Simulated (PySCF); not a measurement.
C$_{6}$H$_{10}$OSi$_{2}$ (SMILES O=C1C=C(/C([SiH3])=C\[SiH3])C1)

```yaml
atoms:
  - { symbol: O, position_ang: [-2.6716, -2.6984, 0.8347] }
  - { symbol: C, position_ang: [-1.9259, -1.8131, 0.5216] }
  - { symbol: C, position_ang: [-0.9526, -0.9485, 1.1879] }
  - { symbol: C, position_ang: [-0.6056, -0.3350, 0.0265] }
  - { symbol: C, position_ang: [0.2828, 0.7241, -0.3509] }
  - { symbol: Si, position_ang: [-0.3146, 1.8281, -1.7803] }
  - { symbol: C, position_ang: [1.4718, 0.9127, 0.2484] }
  - { symbol: Si, position_ang: [2.2875, -0.1702, 1.5605] }
  - { symbol: C, position_ang: [-1.5902, -1.1226, -0.8217] }
  - { symbol: H, position_ang: [-0.6542, -0.8261, 2.2124] }
  - { symbol: H, position_ang: [-0.3477, 1.0276, -3.0064] }
  - { symbol: H, position_ang: [-1.6562, 2.3256, -1.4683] }
  - { symbol: H, position_ang: [0.6290, 2.9377, -1.9127] }
  - { symbol: H, position_ang: [2.0575, 1.7610, -0.0888] }
  - { symbol: H, position_ang: [1.8199, 0.2402, 2.8877] }
  - { symbol: H, position_ang: [1.9886, -1.5806, 1.3188] }
  - { symbol: H, position_ang: [3.7309, 0.0665, 1.4643] }
  - { symbol: H, position_ang: [-2.4066, -0.5503, -1.2603] }
  - { symbol: H, position_ang: [-1.1526, -1.7695, -1.5809] }
```

Geometry: GFN2-xTB.

The calculation used PySCF 2.14.0, PBE0/pcSseg-1, SCF density, gas phase, non-relativistic.

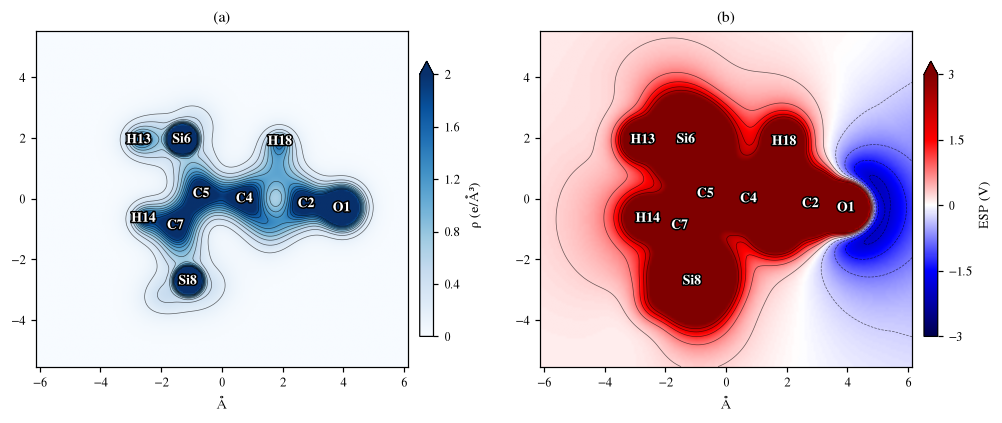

Figure 1. (a) electron density; (b) electrostatic potential on the plane of atoms C4, C5 and Si6.

Interpret the plot.

Answer.
- Atoms in the plane: O, C, Si and H.
- C–O (1.20 Å): the density is about 3.4 e/Å³ at the midpoint.
- C–C (1.34 Å): the density is about 2.2 e/Å³ at the midpoint.
- C–Si (1.89 Å): ρ is about 0.92 e/Å³ halfway.
- C–H (1.08 Å): ρ at the midpoint is about 2 e/Å³.
- C–C (1.43 Å): ρ at the midpoint is about 1.9 e/Å³.
- In this plane, outside the dense part of the molecule, the potential is most negative (−2.0 V) near O1.

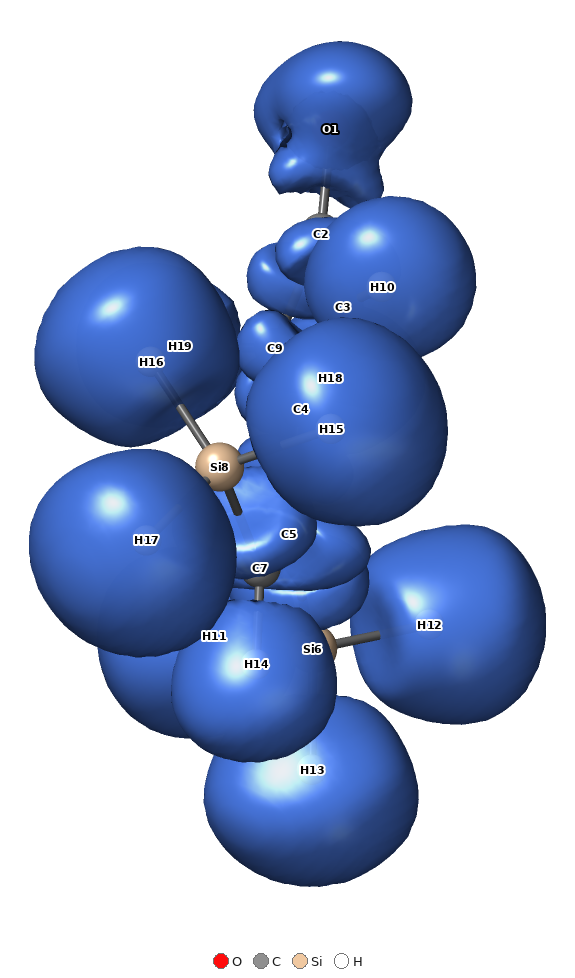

Figure 2. Isosurface of the electron localisation function at 0.75 (blue), seen at an oblique angle. Only the valence region is drawn (cores and ρ < 0.01 e/Å³ removed).

What do the ELF domains correspond to?

Answer. At this value the surface marks out six regions between bonded C–C atoms (shared pairs), two regions between bonded C–Si atoms (shared pairs), ten regions around hydrogen nuclei and one region on O in which the atom's valence shell and bonds are merged. Profiles from the grid: C–O (1.20 Å): the ELF peaks at about 0.85 between the atoms: a short, multiple covalent bond. C–C (1.34 Å): the ELF peaks at about 0.90 between the atoms (a multiple bond).

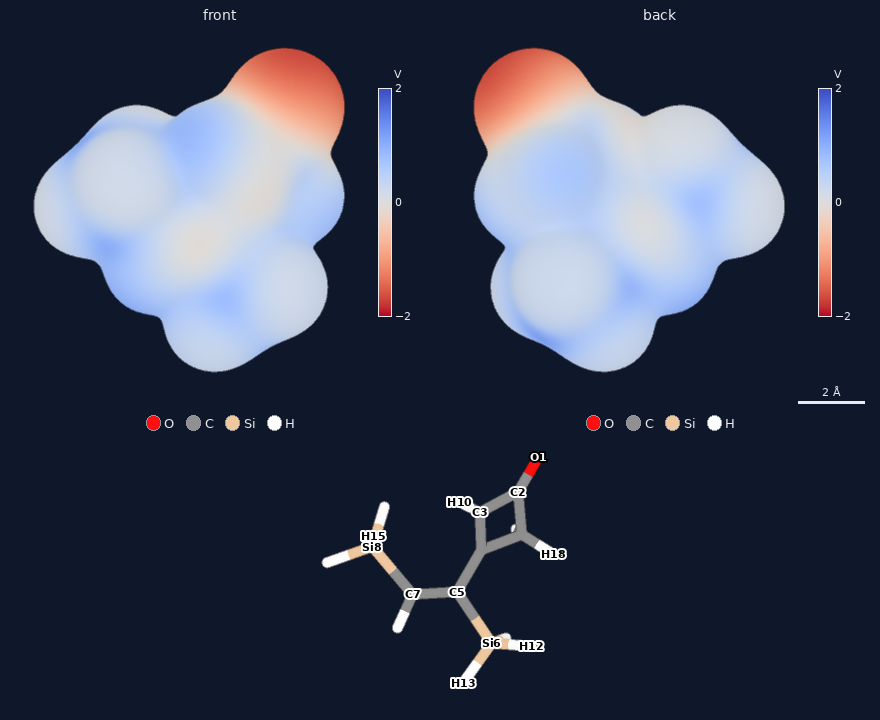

Figure 3. The molecular electrostatic potential painted on the density surface at 0.001 e/bohr³, seen from the front and from behind; the colour scale runs from red (negative) to blue (positive). The bare structure is drawn below in the same view.

Where is the surface potential most negative and most positive?

Answer. The most negative region (about −1.6 V) lies over O1, the most positive (about +1.0 V) over Si6, Si8 and H14. O1 is a likely acceptor of a hydrogen bond.

Time and hardware: the PBE0/pcSseg-1 NMR shielding run behind this (19 atoms in its input) took 72 s on one thread of Arm Neoverse V1, with a peak memory of 0.97 GiB. The host was shared with other jobs, which can slow a run.
